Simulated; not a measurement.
Geometry relaxation of MoH$_{2}$SClF$_{5}$ (part 1 of 2)

The run: geometry relaxation of MoH$_{2}$SClF$_{5}$. Method and program: RHF/def2-SVP.

The run did not end well. The input holds or restrains some coordinates. It belongs to a series of runs on one base structure; here: pulled along the bonds that form and break, towards end B.

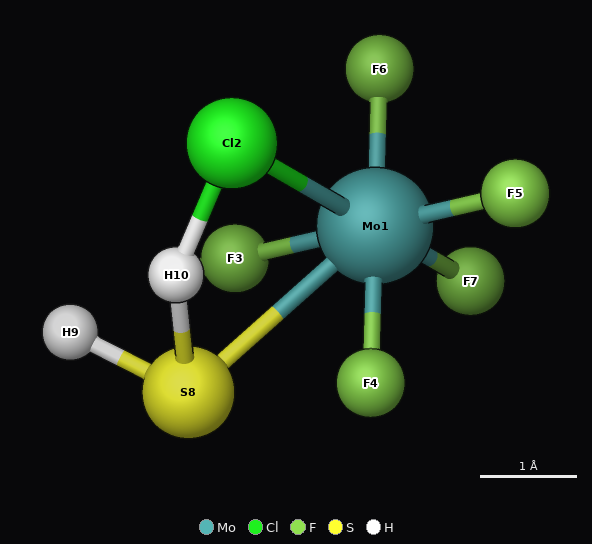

The input geometry (ball-and-stick view, seen at a tilt; atoms are numbered from 1 in the order of the input). Sticks mark near contacts. Bond lengths as drawn: Cl–H 1.59 Å, Cl–Mo 2.66 Å, F–Mo 1.77 Å, H–S 1.40 to 1.64 Å and Mo–S 2.64 Å.

## Outcome

```json
{"quantity": "outcome", "value": "not converged"}
{"quantity": "hardware", "value": "4 threads of Arm Neoverse V2, 24 GiB of memory available, shared host"}
{"quantity": "wall time", "value": "76 s (CPU time 4.8 min)"}
{"quantity": "peak memory", "value": "0.53 GiB"}
```

The run did not converge: “geometry relaxation did not converge after 25 steps: max|allowed force component| = 2.14e0 eV/Å without the restraints, 1.93e-1 eV/Å with the forces of `relax.restrain` added, the figure compared with `relax.f_tol` (threshold 1.5e-1). Raise `relax.max_steps` over both its present limit and 25, loosen `relax.f_tol`, or start from a geometry closer to equilibrium …” Its last values are not results.

## The input
```yaml
crystal:
  periodic: [false, false, false]
  atoms:
    - { symbol: Mo, position_ang: [0.0, 0.0, 0.0] }
    - { symbol: Cl, position_ang: [0.0, 0.0, 2.66] }
    - { symbol: F, position_ang: [1.77, 0.0, 0.0] }
    - { symbol: F, position_ang: [0.0, 1.77, 0.0] }
    - { symbol: F, position_ang: [-1.77, 0.0, 0.0] }
    - { symbol: F, position_ang: [0.0, -1.77, 0.0] }
    - { symbol: F, position_ang: [0.0, 0.0, -1.77] }
    - { symbol: S, position_ang: [1.735, 1.8074, 0.8325] }
    - { symbol: H, position_ang: [2.7476, 1.1794, 1.5674] }
    - { symbol: H, position_ang: [1.0377, 1.0811, 2.1238] }
basis:
  gaussian: { orbitals: def2-SVP }
hamiltonian:
  xc: hf
relax:
  f_tol: 0.15
  max_steps: 25
  restrain:
    - { distance: [0, 7], at: 2.34, k: 30.0 }
    - { distance: [9, 1], at: 1.37, k: 30.0 }
    - { distance: [0, 1], at: 3.51, k: 30.0 }
    - { distance: [9, 7], at: 2.6, k: 30.0 }
```

Launched with:
```bash
dft run input.yaml --threads 4 --pin off --max-ram 5120MiB --backend cpu --events-out ev --progress --plain --runs-dir out
```

## What the program printed
```
The last accepted step is kept in [file] (removed where the run ends without a failure and the disk answers)
Engine: dft, aarch64-unknown-linux-gnu
Functional definition: HF
  exchange = exact_x
  correlation = 0
1512 factors; integrals over basis functions are off by at most 2.8e-4 eV
mean field evaluation 1: about -38678.9652 eV, gradient 8.1e1 eV
mean field evaluation 2: about -38679.3408 eV, gradient 8.2e1 eV
mean field evaluation 4: about -38690.7269 eV, gradient 3.5e1 eV
mean field evaluation 8: about -38694.6203 eV, gradient 6.8e0 eV
mean field evaluation 16: about -38695.2062 eV, gradient 1.6e-1 eV
mean field evaluation 32: about -38685.1727 eV, gradient 3.4e1 eV
mean field evaluation 64: about -38695.0877 eV, gradient 1.4e0 eV
mean field evaluation 96: about -38693.9562 eV, gradient 2.4e-1 eV
mean field evaluation 128: about -38685.0174 eV, gradient 5.4e1 eV
mean field evaluation 160: about -38690.9403 eV, gradient 6.7e0 eV
mean field evaluation 192: about -38694.4085 eV, gradient 3.0e0 eV
mean field evaluation 224: about -38693.9981 eV, gradient 6.0e-1 eV
mean field evaluation 256: about -38693.2849 eV, gradient 7.7e0 eV
mean field evaluation 288: about -38695.2119 eV, gradient 1.2e-3 eV
mean field -38695.21186155 eV, -1422.0228073552 hartree, gradient 3.2e-5 eV, S^2 0.000000; 1 other end points of the search recorded, 0 dependent functions left out
the calculation of the forces begins
reference -38695.21186155 eV, -1422.0228073552 hartree; 47, 47 occupied and 100, 100 virtual orbitals, 1512 factors
relax step   1: F+E_penalty+E_count = -38695.21186155 eV  Δ(F+E_penalty+E_count) = +0.000e0 eV  max|allowed force component| = 7.658e0 eV/Å  E_restraint = 26.82252825 eV  max|allowed force component, restraints' pulls added| = 2.577e1 eV/Å  Δτ_max = 0.0000 Å  (386 SCF iters, accepted)
  distance Mo 0 - S 7 = 2.6401 Å
  distance H 9 - Cl 1 = 1.5916 Å
  distance Mo 0 - Cl 1 = 2.6600 Å
  distance H 9 - S 7 = 1.6374 Å
these checks for a lower state are left out or cut short: starts, cluster_reference, orbital_swaps, neighbouring_geometries, increment
1512 factors; integrals over basis functions are off by at most 3.8e-4 eV
mean field evaluation 320: about -38696.2753 eV, gradient 1.7e-3 eV
mean field -38696.27528956 eV, -1422.0618876138 hartree, gradient 3.4e-5 eV, S^2 0.000000; 0 other end points of the search recorded, 0 dependent functions left out
[... from here on the field's lines of each further geometry are left out, up to the last ...]
relax step   2: F+E_penalty+E_count = -38696.27528956 eV  Δ(F+E_penalty+E_count) = -1.063e0 eV  max|allowed force component| = 7.355e0 eV/Å  E_restraint = 13.22096972 eV  max|allowed force component, restraints' pulls added| = 1.846e1 eV/Å  Δτ_max = 0.1947 Å  (95 SCF iters, accepted)
relax step   3: F+E_penalty+E_count = -38697.45493059 eV  Δ(F+E_penalty+E_count) = -1.180e0 eV  max|allowed force component| = 6.975e0 eV/Å  E_restraint = 5.61004777 eV  max|allowed force component, restraints' pulls added| = 1.122e1 eV/Å  Δτ_max = 0.1948 Å  (90 SCF iters, accepted)
relax step   4: F+E_penalty+E_count = -38699.05669366 eV  Δ(F+E_penalty+E_count) = -1.602e0 eV  max|allowed force component| = 6.756e0 eV/Å  E_restraint = 1.67982462 eV  max|allowed force component, restraints' pulls added| = 4.828e0 eV/Å  Δτ_max = 0.1943 Å  (97 SCF iters, accepted)
relax step   5: F+E_penalty+E_count = -38700.00268466 eV  Δ(F+E_penalty+E_count) = -9.460e-1 eV  max|allowed force component| = 5.477e0 eV/Å  E_restraint = 0.82142973 eV  max|allowed force component, restraints' pulls added| = 1.442e0 eV/Å  Δτ_max = 0.1965 Å  (91 SCF iters, accepted)
relax step   6: F+E_penalty+E_count = -38700.17883688 eV  Δ(F+E_penalty+E_count) = -1.762e-1 eV  max|allowed force component| = 4.673e0 eV/Å  E_restraint = 0.46055566 eV  max|allowed force component, restraints' pulls added| = 1.630e0 eV/Å  Δτ_max = 0.1954 Å  (88 SCF iters, accepted)
relax step   7: F+E_penalty+E_count = -38700.52244891 eV  Δ(F+E_penalty+E_count) = -3.436e-1 eV  max|allowed force component| = 3.699e0 eV/Å  E_restraint = 0.26734001 eV  max|allowed force component, restraints' pulls added| = 1.438e0 eV/Å  Δτ_max = 0.1950 Å  (93 SCF iters, accepted)
relax step   8: F+E_penalty+E_count = -38700.97028865 eV  Δ(F+E_penalty+E_count) = -4.478e-1 eV  max|allowed force component| = 3.604e0 eV/Å  E_restraint = 0.14677063 eV  max|allowed force component, restraints' pulls added| = 1.400e0 eV/Å  Δτ_max = 0.1942 Å  (83 SCF iters, accepted)
relax step   9: F+E_penalty+E_count = -38701.43757200 eV  Δ(F+E_penalty+E_count) = -4.673e-1 eV  max|allowed force component| = 3.201e0 eV/Å  E_restraint = 0.12056761 eV  max|allowed force component, restraints' pulls added| = 1.289e0 eV/Å  Δτ_max = 0.1951 Å  (85 SCF iters, accepted)
relax step  10: F+E_penalty+E_count = -38701.63245671 eV  Δ(F+E_penalty+E_count) = -1.949e-1 eV  max|allowed force component| = 2.988e0 eV/Å  E_restraint = 0.12583863 eV  max|allowed force component, restraints' pulls added| = 1.331e0 eV/Å  Δτ_max = 0.1946 Å  (78 SCF iters, accepted)
relax step  11: F+E_penalty+E_count = -38701.64574663 eV  Δ(F+E_penalty+E_count) = -1.329e-2 eV  max|allowed force component| = 2.201e0 eV/Å  E_restraint = 0.12364200 eV  max|allowed force component, restraints' pulls added| = 1.706e0 eV/Å  Δτ_max = 0.1621 Å  (81 SCF iters, accepted)
relax step  12: F+E_penalty+E_count = -38701.72550663 eV  Δ(F+E_penalty+E_count) = -7.976e-2 eV  max|allowed force component| = 2.357e0 eV/Å  E_restraint = 0.12013597 eV  max|allowed force component, restraints' pulls added| = 7.621e-1 eV/Å  Δτ_max = 0.1374 Å  (78 SCF iters, accepted)
relax step  13: F+E_penalty+E_count = -38701.79337093 eV  Δ(F+E_penalty+E_count) = -6.786e-2 eV  max|allowed force component| = 2.820e0 eV/Å  E_restraint = 0.13053566 eV  max|allowed force component, restraints' pulls added| = 6.659e-1 eV/Å  Δτ_max = 0.1782 Å  (78 SCF iters, accepted)
relax step  14: F+E_penalty+E_count = -38701.85115419 eV  Δ(F+E_penalty+E_count) = -5.778e-2 eV  max|allowed force component| = 2.812e0 eV/Å  E_restraint = 0.11492296 eV  max|allowed force component, restraints' pulls added| = 8.090e-1 eV/Å  Δτ_max = 0.1951 Å  (76 SCF iters, accepted)
relax step  15: F+E_penalty+E_count = -38701.95081428 eV  Δ(F+E_penalty+E_count) = -9.966e-2 eV  max|allowed force component| = 2.810e0 eV/Å  E_restraint = 0.11102656 eV  max|allowed force component, restraints' pulls added| = 8.135e-1 eV/Å  Δτ_max = 0.1951 Å  (77 SCF iters, accepted)
relax step  16: F+E_penalty+E_count = -38702.01999758 eV  Δ(F+E_penalty+E_count) = -6.918e-2 eV  max|allowed force component| = 2.550e0 eV/Å  E_restraint = 0.10974086 eV  max|allowed force component, restraints' pulls added| = 4.931e-1 eV/Å  Δτ_max = 0.1370 Å  (76 SCF iters, accepted)
relax step  17: F+E_penalty+E_count = -38702.01742286 eV  Δ(F+E_penalty+E_count) = +2.575e-3 eV  max|allowed force component| = 2.366e0 eV/Å  E_restraint = 0.08050114 eV  max|allowed force component, restraints' pulls added| = 2.086e0 eV/Å  Δτ_max = 0.1954 Å  (73 SCF iters, accepted)
relax step  18: F+E_penalty+E_count = -38702.13659553 eV  Δ(F+E_penalty+E_count) = -1.192e-1 eV  max|allowed force component| = 2.521e0 eV/Å  E_restraint = 0.13029178 eV  max|allowed force component, restraints' pulls added| = 7.254e-1 eV/Å  Δτ_max = 0.1922 Å  (79 SCF iters, accepted)
relax step  19: F+E_penalty+E_count = -38702.15288263 eV  Δ(F+E_penalty+E_count) = -1.629e-2 eV  max|allowed force component| = 2.393e0 eV/Å  E_restraint = 0.12975341 eV  max|allowed force component, restraints' pulls added| = 6.270e-1 eV/Å  Δτ_max = 0.0786 Å  (83 SCF iters, accepted)
relax step  20: F+E_penalty+E_count = -38702.11160072 eV  Δ(F+E_penalty+E_count) = +4.128e-2 eV  max|allowed force component| = 2.162e0 eV/Å  E_restraint = 0.09641691 eV  max|allowed force component, restraints' pulls added| = 1.217e0 eV/Å  Δτ_max = 0.1798 Å  (82 SCF iters, rejected (line search))
relax step  21: F+E_penalty+E_count = -38702.16002990 eV  Δ(F+E_penalty+E_count) = -7.147e-3 eV  max|allowed force component| = 2.153e0 eV/Å  E_restraint = 0.11506239 eV  max|allowed force component, restraints' pulls added| = 1.298e-1 eV/Å  Δτ_max = 0.0897 Å  (73 SCF iters, accepted)
relax step  22: F+E_penalty+E_count = -38702.15877244 eV  Δ(F+E_penalty+E_count) = +1.257e-3 eV  max|allowed force component| = 2.157e0 eV/Å  E_restraint = 0.10720728 eV  max|allowed force component, restraints' pulls added| = 3.724e-1 eV/Å  Δτ_max = 0.0953 Å  (80 SCF iters, accepted)
relax step  23: F+E_penalty+E_count = -38702.15291364 eV  Δ(F+E_penalty+E_count) = +5.859e-3 eV  max|allowed force component| = 2.193e0 eV/Å  E_restraint = 0.10004466 eV  max|allowed force component, restraints' pulls added| = 5.776e-1 eV/Å  Δτ_max = 0.0751 Å  (74 SCF iters, accepted)
the calculation of the forces begins
reference -38702.16155517 eV, -1422.2782038851 hartree; 47, 47 occupied and 100, 100 virtual orbitals, 1512 factors
relax step  24: F+E_penalty+E_count = -38702.16155517 eV  Δ(F+E_penalty+E_count) = -8.642e-3 eV  max|allowed force component| = 2.152e0 eV/Å  E_restraint = 0.10555727 eV  max|allowed force component, restraints' pulls added| = 3.387e-1 eV/Å  Δτ_max = 0.0641 Å  (77 SCF iters, accepted)
  distance Mo 0 - S 7 = 2.4103 Å
  distance H 9 - Cl 1 = 1.3278 Å
  distance Mo 0 - Cl 1 = 3.5126 Å
  distance H 9 - S 7 = 2.6174 Å
these checks for a lower state are left out or cut short: starts, cluster_reference, orbital_swaps, neighbouring_geometries, increment
1512 factors; integrals over basis functions are off by at most 8.7e-4 eV
mean field -38702.17377670 eV, -1422.2786530181 hartree, gradient 2.6e-5 eV, S^2 0.000000; 0 other end points of the search recorded, 0 dependent functions left out
the calculation of the forces begins
reference -38702.17377670 eV, -1422.2786530181 hartree; 47, 47 occupied and 100, 100 virtual orbitals, 1512 factors
relax step  25: F+E_penalty+E_count = -38702.17377670 eV  Δ(F+E_penalty+E_count) = -1.222e-2 eV  max|allowed force component| = 2.136e0 eV/Å  E_restraint = 0.11711932 eV  max|allowed force component, restraints' pulls added| = 1.933e-1 eV/Å  Δτ_max = 0.0367 Å  (81 SCF iters, accepted)
```

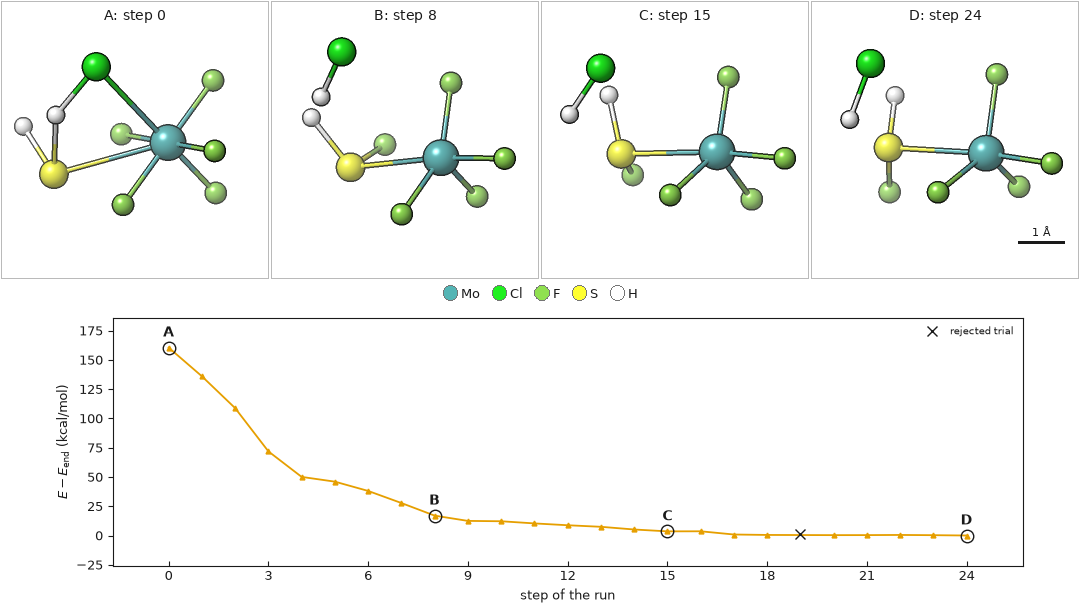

Frames of the restrained relaxation (ball-and-stick view, seen at a tilt) above the curves, on which the letters mark them (the first geometry is step 0 here and step 1 in the log).

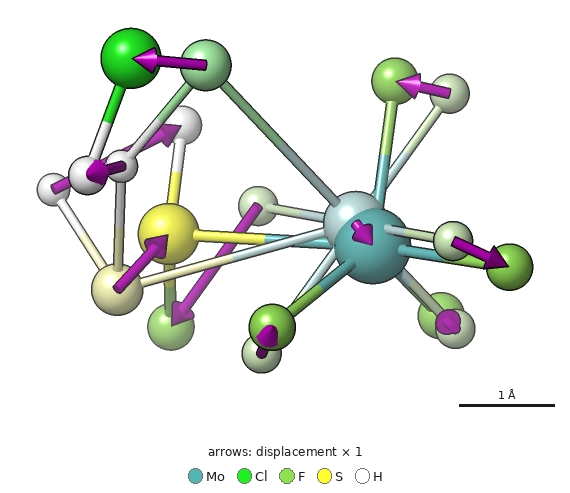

Start (faint) and end (solid) with the displacements as pink arrows, at true length (ball-and-stick view, seen at a tilt). The two geometries are laid on each other by the best rigid fit. The relaxation stopped without meeting its thresholds, so the last structure isn't shown to be converged. The largest move after the best rigid fit is that of F3, 1.74 Å. By element the largest moves are F 1.74 Å, H 1.60 Å, S 0.93 Å, Cl 0.82 Å, Mo 0.34 Å. Among the contacts that change: Mo1–F3 1.770 → 3.275 Å, S8–H10 1.637 → 2.614 Å, Mo1–Cl2 2.660 → 3.511 Å, F3–S8 1.990 → 1.593 Å. Bonds break: Mo1–Cl2 (2.66 → 3.51 Å), Mo1–F3 (1.77 → 3.28 Å). Among the angles that change: F6–Mo1–S8 133.2° → 85.5°, F4–Mo1–F6 180.0° → 136.6°, F4–Mo1–F7 90.0° → 126.5°. Over 24 geometry steps the energy falls by 160.5 kcal/mol. Largest force component: 7.7 eV/Å at the start, 2.1 eV/Å at the end. The line search rejected the trial step at point 19 (counted from 0) and went back. (Atoms are counted from 1 in the order of the input.)

```
  distance Mo 0 - S 7 = 2.4100 Å
  distance H 9 - Cl 1 = 1.3178 Å
  distance Mo 0 - Cl 1 = 3.5114 Å
  distance H 9 - S 7 = 2.6137 Å
Unfinished report: {"positions_ang":[[-0.2779262453795537,0.17914746395280115,-0.16974178211131824],[0.2708147693746519,0.5049981945011467,3.2831790801078546],[2.8315871501181857,1.1022222628526825,-0.6246652796663499],[-0.6389553779881617,1.8415418442743063,0.5182686752966453],[-2.112118213253022,0.027946944096804524,-0.5702485947274516],[0.12257035889382975,-1.4906895036284185,0.5028354727173256],[0.453469696075155,-0.18886069249549686,-1.8254290811652993],[1.9016658169037497,0.8173398864708581,0.6365031671501216],[2.4017478940089068,-0.384864791435136,0.9425597384822],[0.5674441512462586,1.6591183914104515,2.720438603916272]],"unchecked":["starts","cluster_reference","orbital_swaps","neighbouring_geometries","increment"],"mean_field":{"relativity":"none","state":{"energy":{"ev":-38702.17377669911,"hartree":-1422.2786530181015},"converged":true,"gradient_ev":0.000026369593789527667,"stability":{"kind":"minimum","curvature_ev":3.7889689170519394},"curvature_floor_ev":0.00030000000000000003,"spin_squared":-2.842170943040401e-14},"others":[],"fillings":{"estimated":0,"unestimated":0,"tried":0,"untried":0,"excluded_magnetic_sites":0},"n_dropped_functions":0,"n_trapped_functions":0,"passes":{"evaluations":5,"products":76},"factors":{"origin":"Cholesky decomposition","count":1512,"bound_ev":0.0008717106038711755},"gradient_stop_ev":0.00009,"reference_kind":"stationary","symmetry":{"irreps":["A"],"axes":[[0.9975847288561047,-0.06917471701852373,0.006290252657780493],[0.06924871848314837,0.9975220416928435,-0.012425430591430633],[-0.005415140028957511,0.012831011742959196,0.9999030159951107]],"occupied":[{"A":47},{"A":47}]},"held":{"pivots":1510,"left_out":2,"joined":2},"density_repulsion":{"missed_ev":0.00003430137391523168,"excess_ev":4.28018191937727e-8,"most_excess_ev":0.0002538,"are_drawn_again":false,"n_first_factors":1512,"energy_change_ev":0.0,"n_dropped_ends":0}},"factors":{"origin":"Cholesky decomposition","count":1512,"bound_ev":0.0008717106038711755},"n_frozen":0,"n_occupied":[47,47],"n_virtual":[100,100],"reference":{"ev":-38702.17377669911,"hartree":-1422.2786530181015},"total":{"ev":-38702.17377669911,"hartree":-1422.2786530181015},"forces_ev_per_angstrom":[[-1.9033338843840906,-0.536062240096533,-0.7607933202407718],[0.31608870275983064,1.1909791763261115,-0.48392793955319974],[-0.004451937683515366,-0.002266131348717032,0.04146017001569652],[-0.05337888722955742,0.03875104471309903,0.0019367783534552916],[-0.01568333569795091,0.014384677696082503,0.004545222556272253],[0.0019786897443348868,-0.037173876760827174,-0.008723229223824139],[0.032478291198223555,-0.011033165632226186,0.013810631122226314],[2.136428088974842,0.3563957792600121,0.25297847576965804],[0.022492474583388027,0.031065822079112224,0.006967864922413519],[-0.5326182022640207,-1.0450410862344806,0.931745346273806]],"charge_distribution":{"dipole_moment_e_ang":[0.9184894986090713,0.36024986290206995,0.7783068639189025],"mulliken_charges_e":[1.7772434228307255,-0.13707779186035296,-0.39638744454232544,-0.5271176038501917,-0.5475922107428435,-0.5191988481893919,-0.5097787953235784,0.49909882022064167,0.16167791099213769,0.19913254046513051],"lowdin_charges_e":[-0.37105060776043075,0.16603880839631913,-0.17477963906662808,-0.11874910426976726,-0.15749242154970133,-0.1235184607077251,-0.1198476571172904,0.8675159450354428,0.022693991116308543,0.009189145923445441]},"n_threads":4,"memory_gib":4.261363637633622,"seconds":{"hamiltonian":2.583334434,"orbitals":0.0,"second_order":0.0,"solver_start":0.0,"cycles":0.0,"cycle":0.0,"perturbative":0.0,"full_ci_increment":0.0,"forces":0.0}}
this run last wrote the structure of step 25 to [file]
```
